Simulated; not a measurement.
**Run report: CH7FOSi, molecular dynamics (part 3 of 3)**

Continued. System: CH7FOSi. Method: RKS PBE0-D4/def2-SVP.

Geometry of the input (Å):
```
Si -0.2342  0.2492  -0.5723
O  0.9302  1.0117  0.6506
H  0.3496  -0.4350  -1.7523
H  -1.5246  0.9622  -0.6833
C  -0.6469  -1.2118  0.5512
H  1.1481  1.6917  -0.1641
F  0.5843  1.8591  -1.3172
H  1.6452  0.4632  0.9853
H  0.2163  -1.8533  0.7583
H  -1.3870  -1.8358  0.0383
H  -1.0810  -0.9012  1.5055
```

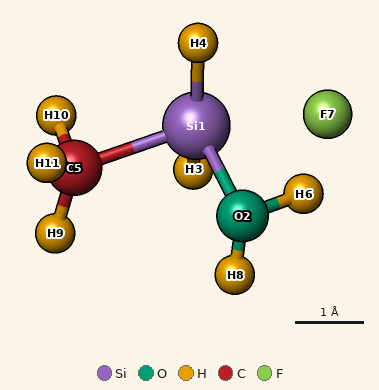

Fig. 1: The geometry at step 33 of the log (ball-and-stick view, seen at a tilt; atoms are numbered from 1 in the order of the input).

### Trajectory as extended XYZ, continued
```
11
Properties=species:S:1:pos:R:3:forces:R:3 step=25 time_fs=6.2 energy=-13775.58961 temperature=495.2
Si   -0.2363    0.2735   -0.5614   -0.0286  -0.5144   0.7395
O     0.9194    0.9941    0.6747   -0.9525   2.6684  -1.6747
H     0.6241   -0.6740   -1.4568   -0.7645   1.1038  -0.2608
H    -1.5493    1.1292   -0.4769    0.9130  -1.0139  -0.4914
C    -0.6449   -1.2291    0.5662    0.1549  -0.3320  -2.4445
H     1.2228    1.4833   -0.2466   -0.5239   1.2779   0.6590
F     0.5717    1.8637   -1.3589    0.0453  -1.1736   0.2440
H     1.6676    0.5089    0.8686    2.4291  -2.3378   1.2587
H     0.1670   -1.9725    0.7616   -0.1162   0.5807  -0.2368
H    -1.2099   -1.6877   -0.3619   -0.1677   0.0761   2.2720
H    -1.1115   -0.9727    1.5171   -0.9888  -0.3352  -0.0650
11
Properties=species:S:1:pos:R:3:forces:R:3 step=26 time_fs=6.5 energy=-13775.54883 temperature=460.4
Si   -0.2365    0.2744   -0.5608    0.0873  -0.5813   0.8013
O     0.9198    0.9934    0.6757   -1.2465   2.9426  -1.8327
H     0.6308   -0.6776   -1.4464   -0.7764   1.1208  -0.2864
H    -1.5422    1.1281   -0.4712    0.8335  -0.9702  -0.5049
C    -0.6450   -1.2294    0.5668    0.2847  -0.4229  -2.8169
H     1.2252    1.4855   -0.2484   -0.5774   1.2327   0.7065
F     0.5712    1.8635   -1.3605    0.0625  -1.1755   0.2621
H     1.6638    0.5098    0.8651    2.7527  -2.5611   1.3402
H     0.1656   -1.9747    0.7607   -0.1176   0.5862  -0.2389
H    -1.2077   -1.6838   -0.3682   -0.1485   0.0737   2.3070
H    -1.1141   -0.9811    1.5066   -1.1541  -0.2450   0.2626
11
Properties=species:S:1:pos:R:3:forces:R:3 step=27 time_fs=6.8 energy=-13775.51967 temperature=435.5
Si   -0.2367    0.2754   -0.5603    0.2110  -0.6494   0.8625
O     0.9201    0.9929    0.6766   -1.3990   3.1195  -1.9402
H     0.6371   -0.6805   -1.4361   -0.7854   1.1329  -0.3142
H    -1.5346    1.1264   -0.4659    0.7435  -0.9191  -0.5169
C    -0.6449   -1.2298    0.5672    0.4175  -0.4986  -3.1695
H     1.2272    1.4883   -0.2497   -0.6246   1.1830   0.7503
F     0.5707    1.8632   -1.3621    0.0784  -1.1742   0.2796
H     1.6616    0.5092    0.8624    2.9274  -2.6854   1.3760
H     0.1642   -1.9766    0.7597   -0.1130   0.5853  -0.2381
H    -1.2055   -1.6798   -0.3730   -0.1368   0.0634   2.3220
H    -1.1175   -0.9896    1.4963   -1.3191  -0.1576   0.5884
11
Properties=species:S:1:pos:R:3:forces:R:3 step=28 time_fs=7.0 energy=-13775.50507 temperature=423.0
Si   -0.2370    0.2763   -0.5597    0.3424  -0.7186   0.9225
O     0.9204    0.9925    0.6775   -1.3923   3.1868  -1.9945
H     0.6429   -0.6827   -1.4260   -0.7913   1.1399  -0.3442
H    -1.5265    1.1242   -0.4609    0.6428  -0.8604  -0.5274
C    -0.6449   -1.2301    0.5675    0.5468  -0.5559  -3.4899
H     1.2289    1.4919   -0.2506   -0.6647   1.1290   0.7903
F     0.5701    1.8630   -1.3637    0.0929  -1.1698   0.2966
H     1.6611    0.5069    0.8606    2.9359  -2.6980   1.3638
H     0.1628   -1.9781    0.7586   -0.1024   0.5780  -0.2340
H    -1.2035   -1.6759   -0.3765   -0.1324   0.0453   2.3168
H    -1.1216   -0.9983    1.4863   -1.4776  -0.0763   0.9001
11
Properties=species:S:1:pos:R:3:forces:R:3 step=29 time_fs=7.2 energy=-13775.50610 temperature=423.8
Si   -0.2372    0.2772   -0.5592    0.4815  -0.7890   0.9810
O     0.9206    0.9922    0.6782   -1.2256   3.1423  -1.9971
H     0.6483   -0.6842   -1.4160   -0.7942   1.1417  -0.3764
H    -1.5181    1.1214   -0.4562    0.5311  -0.7942  -0.5363
C    -0.6449   -1.2305    0.5676    0.6652  -0.5913  -3.7641
H     1.2301    1.4961   -0.2510   -0.6976   1.0707   0.8266
F     0.5696    1.8626   -1.3652    0.1056  -1.1624   0.3130
H     1.6624    0.5031    0.8595    2.7773  -2.5971   1.3052
H     0.1612   -1.9793    0.7573   -0.0856   0.5641  -0.2269
H    -1.2015   -1.6719   -0.3786   -0.1352   0.0197   2.2909
H    -1.1266   -1.0069    1.4768   -1.6223  -0.0047   1.1842
11
Properties=species:S:1:pos:R:3:forces:R:3 step=30 time_fs=7.5 energy=-13775.52183 temperature=437.2
Si   -0.2374    0.2781   -0.5586    0.6280  -0.8602   1.0374
O     0.9208    0.9920    0.6789   -0.9154   2.9949  -1.9535
H     0.6531   -0.6850   -1.4064   -0.7938   1.1382  -0.4107
H    -1.5094    1.1182   -0.4518    0.4085  -0.7202  -0.5435
C    -0.6448   -1.2309    0.5675    0.7648  -0.6020  -3.9778
H     1.2310    1.5010   -0.2509   -0.7231   1.0086   0.8590
F     0.5691    1.8623   -1.3668    0.1164  -1.1523   0.3289
H     1.6654    0.4976    0.8593    2.4681  -2.3915   1.2058
H     0.1597   -1.9802    0.7559   -0.0630   0.5437  -0.2165
H    -1.1997   -1.6679   -0.3794   -0.1454  -0.0136   2.2439
H    -1.1326   -1.0156    1.4681   -1.7451   0.0544   1.4268
11
Properties=species:S:1:pos:R:3:forces:R:3 step=31 time_fs=7.8 energy=-13775.54961 temperature=460.9
Si   -0.2376    0.2789   -0.5579    0.7817  -0.9321   1.0913
O     0.9209    0.9920    0.6795   -0.4914   2.7620  -1.8719
H     0.6575   -0.6852   -1.3969   -0.7901   1.1292  -0.4469
H    -1.5004    1.1146   -0.4477    0.2752  -0.6387  -0.5488
C    -0.6447   -1.2314    0.5672    0.8377  -0.5856  -4.1173
H     1.2314    1.5065   -0.2504   -0.7410   0.9429   0.8875
F     0.5686    1.8619   -1.3684    0.1250  -1.1396   0.3445
H     1.6698    0.4908    0.8597    2.0384  -2.0989   1.0743
H     0.1580   -1.9807    0.7543   -0.0347   0.5169  -0.2031
H    -1.1979   -1.6639   -0.3788   -0.1631  -0.0546   2.1753
H    -1.1396   -1.0242    1.4602   -1.8377   0.0984   1.6152
11
Properties=species:S:1:pos:R:3:forces:R:3 step=32 time_fs=8.0 energy=-13775.58576 temperature=491.8
Si   -0.2378    0.2798   -0.5573    0.9418  -1.0042   1.1423
O     0.9210    0.9920    0.6801    0.0087   2.4666  -1.7620
H     0.6614   -0.6847   -1.3878   -0.7830   1.1148  -0.4852
H    -1.4912    1.1105   -0.4440    0.1314  -0.5498  -0.5521
C    -0.6445   -1.2318    0.5667    0.8770  -0.5409  -4.1714
H     1.2314    1.5125   -0.2492   -0.7517   0.8741   0.9117
F     0.5681    1.8614   -1.3699    0.1316  -1.1246   0.3599
H     1.6755    0.4827    0.8608    1.5262  -1.7429   0.9205
H     0.1564   -1.9809    0.7526   -0.0011   0.4840  -0.1868
H    -1.1962   -1.6599   -0.3769   -0.1887  -0.1033   2.0844
H    -1.1478   -1.0328    1.4532   -1.8923   0.1261   1.7387
11
Properties=species:S:1:pos:R:3:forces:R:3 step=33 time_fs=8.2 energy=-13775.62632 temperature=526.4
Si   -0.2379    0.2806   -0.5566    1.1076  -1.0761   1.1900
O     0.9211    0.9921    0.6806    0.5455   2.1334  -1.6338
H     0.6649   -0.6835   -1.3789   -0.7723   1.0949  -0.5253
H    -1.4820    1.1062   -0.4406   -0.0220  -0.4539  -0.5534
C    -0.6443   -1.2323    0.5660    0.8773  -0.4676  -4.1323
H     1.2309    1.5191   -0.2476   -0.7552   0.8027   0.9313
F     0.5676    1.8609   -1.3715    0.1359  -1.1076   0.3753
H     1.6820    0.4736    0.8625    0.9711  -1.3484   0.7544
H     0.1547   -1.9808    0.7508    0.0374   0.4454  -0.1676
H    -1.1946   -1.6560   -0.3737   -0.2226  -0.1599   1.9706
H    -1.1570   -1.0413    1.4473   -1.9026   0.1372   1.7907
11
Properties=species:S:1:pos:R:3:forces:R:3 step=34 time_fs=8.5 energy=-13775.66756 temperature=561.7
Si   -0.2381    0.2814   -0.5559    1.2777  -1.1471   1.2342
O     0.9213    0.9924    0.6810    1.0838   1.7852  -1.4958
H     0.6679   -0.6816   -1.3703   -0.7580   1.0695  -0.5671
H    -1.4727    1.1015   -0.4375   -0.1842  -0.3518  -0.5527
C    -0.6440   -1.2329    0.5651    0.8358  -0.3673  -3.9972
H     1.2300    1.5261   -0.2453   -0.7518   0.7294   0.9462
F     0.5671    1.8604   -1.3730    0.1379  -1.0889   0.3911
H     1.6892    0.4636    0.8646    0.4086  -0.9389   0.5848
H     0.1531   -1.9805    0.7490    0.0800   0.4015  -0.1458
H    -1.1932   -1.6522   -0.3694   -0.2654  -0.2245   1.8335
H    -1.1674   -1.0497    1.4425   -1.8645   0.1328   1.7688
11
Properties=species:S:1:pos:R:3:forces:R:3 step=35 time_fs=8.8 energy=-13775.70638 temperature=595.0
Si   -0.2382    0.2822   -0.5552    1.4505  -1.2163   1.2746
O     0.9215    0.9927    0.6813    1.5951   1.4411  -1.3550
H     0.6704   -0.6792   -1.3621   -0.7399   1.0386  -0.6105
H    -1.4636    1.0967   -0.4348   -0.3538  -0.2442  -0.5500
C    -0.6437   -1.2334    0.5640    0.7526  -0.2426  -3.7681
H     1.2286    1.5336   -0.2426   -0.7417   0.6547   0.9559
F     0.5666    1.8599   -1.3745    0.1378  -1.0687   0.4073
H     1.6966    0.4531    0.8670   -0.1323  -0.5340   0.4188
H     0.1515   -1.9799    0.7470    0.1259   0.3532  -0.1217
H    -1.1919   -1.6485   -0.3639   -0.3175  -0.2971   1.6728
H    -1.1789   -1.0581    1.4388   -1.7767   0.1154   1.6759
11
Properties=species:S:1:pos:R:3:forces:R:3 step=36 time_fs=9.0 energy=-13775.74040 temperature=624.1
Si   -0.2382    0.2830   -0.5544    1.6240  -1.2826   1.3112
O     0.9217    0.9930    0.6817    2.0590   1.1150  -1.2166
H     0.6725   -0.6760   -1.3542   -0.7179   1.0022  -0.6554
H    -1.4547    1.0917   -0.4324   -0.5290  -0.1323  -0.5454
C    -0.6434   -1.2340    0.5627    0.6309  -0.0973  -3.4521
H     1.2268    1.5415   -0.2392   -0.7253   0.5792   0.9603
F     0.5661    1.8593   -1.3760    0.1354  -1.0473   0.4242
H     1.7039    0.4423    0.8697   -0.6311  -0.1484   0.2615
H     0.1501   -1.9791    0.7449    0.1742   0.3013  -0.0957
H    -1.1908   -1.6450   -0.3575   -0.3794  -0.3777   1.4887
H    -1.1915   -1.0664    1.4360   -1.6407   0.0880   1.5193
11
Properties=species:S:1:pos:R:3:forces:R:3 step=37 time_fs=9.2 energy=-13775.76799 temperature=647.8
Si   -0.2383    0.2837   -0.5537    1.7957  -1.3445   1.3438
O     0.9220    0.9934    0.6819    2.4629   0.8163  -1.0838
H     0.6741   -0.6723   -1.3468   -0.6920   0.9603  -0.7017
H    -1.4461    1.0866   -0.4303   -0.7077  -0.0175  -0.5390
C    -0.6430   -1.2345    0.5612    0.4765   0.0638  -3.0607
H     1.2245    1.5497   -0.2353   -0.7028   0.5034   0.9593
F     0.5656    1.8587   -1.3775    0.1308  -1.0250   0.4421
H     1.7109    0.4313    0.8726   -1.0747   0.2080   0.1164
H     0.1487   -1.9782    0.7428    0.2237   0.2468  -0.0680
H    -1.1899   -1.6417   -0.3502   -0.4513  -0.4659   1.2817
H    -1.2051   -1.0746    1.4341   -1.4612   0.0543   1.3099
11
Properties=species:S:1:pos:R:3:forces:R:3 step=38 time_fs=9.5 energy=-13775.78822 temperature=665.2
Si   -0.2383    0.2844   -0.5528    1.9627  -1.4006   1.3725
O     0.9224    0.9938    0.6821    2.8005   0.5503  -0.9584
H     0.6754   -0.6681   -1.3397   -0.6620   0.9132  -0.7491
H    -1.4380    1.0815   -0.4285   -0.8871   0.0983  -0.5312
C    -0.6426   -1.2351    0.5595    0.2975   0.2356  -2.6082
H     1.2218    1.5583   -0.2308   -0.6745   0.4278   0.9527
F     0.5651    1.8580   -1.3790    0.1241  -1.0020   0.4610
H     1.7172    0.4205    0.8755   -1.4567   0.5296  -0.0148
H     0.1474   -1.9771    0.7407    0.2733   0.1908  -0.0392
H    -1.1893   -1.6387   -0.3421   -0.5330  -0.5612   1.0535
H    -1.2195   -1.0828    1.4331   -1.2446   0.0182   1.0612
11
Properties=species:S:1:pos:R:3:forces:R:3 step=39 time_fs=9.8 energy=-13775.80079 temperature=676.0
Si   -0.2382    0.2850   -0.5520    2.1217  -1.4491   1.3973
O     0.9230    0.9942    0.6823    3.0703   0.3191  -0.8413
H     0.6762   -0.6632   -1.3331   -0.6281   0.8608  -0.7975
H    -1.4304    1.0765   -0.4271   -1.0643   0.2132  -0.5221
C    -0.6422   -1.2356    0.5578    0.1030   0.4129  -2.1109
H     1.2188    1.5670   -0.2257   -0.6407   0.3530   0.9405
F     0.5647    1.8574   -1.3804    0.1153  -0.9786   0.4811
H     1.7226    0.4101    0.8784   -1.7751   0.8135  -0.1313
H     0.1463   -1.9758    0.7385    0.3214   0.1346  -0.0097
H    -1.1890   -1.6361   -0.3334   -0.6241  -0.6627   0.8063
H    -1.2347   -1.0910    1.4326   -0.9994  -0.0169   0.7876
11
Properties=species:S:1:pos:R:3:forces:R:3 step=40 time_fs=10.0 energy=-13775.80606 temperature=680.6
Si   -0.2382    0.2857   -0.5511    2.2689  -1.4880   1.4184
O     0.9236    0.9947    0.6825    3.2737   0.1229  -0.7325
H     0.6767   -0.6579   -1.3270   -0.5901   0.8035  -0.8467
H    -1.4234    1.0716   -0.4259   -1.2359   0.3249  -0.5121
C    -0.6418   -1.2361    0.5559   -0.0977   0.5904  -1.5858
H     1.2153    1.5760   -0.2200   -0.6016   0.2795   0.9227
F     0.5642    1.8566   -1.3819    0.1045  -0.9550   0.5024
H     1.7269    0.4001    0.8812   -2.0312   1.0593  -0.2330
H     0.1454   -1.9745    0.7364    0.3669   0.0796   0.0200
H    -1.1891   -1.6338   -0.3242   -0.7231  -0.7690   0.5438
H    -1.2505   -1.0991    1.4327   -0.7344  -0.0481   0.5028
```

### Key numbers

- outcome: finished
- mean temperature over the second half: 557 K
- trajectory: 40 steps, 10 fs
- ensemble: nve
- temperature in the input: 1500 K
- time step: 0.25 fs
- potential energy (last step): −13775.8061 eV
- mean-field energy (last step): −13775.6595 eV
- dispersion energy (last step): −0.1465 eV
- SCF solution under orbital rotations (last step): stable
- largest force (length of the vector) (last step): 3.357 eV/Å
- dipole moment (last step): 2.35 D
- wall time: 43 s (CPU time 2.7 min)
- peak memory: 0.5 GiB

So short a trajectory is not equilibrated.

Hardware: 4 threads of Arm Neoverse V1. The host was shared with other jobs. The program was a development build.
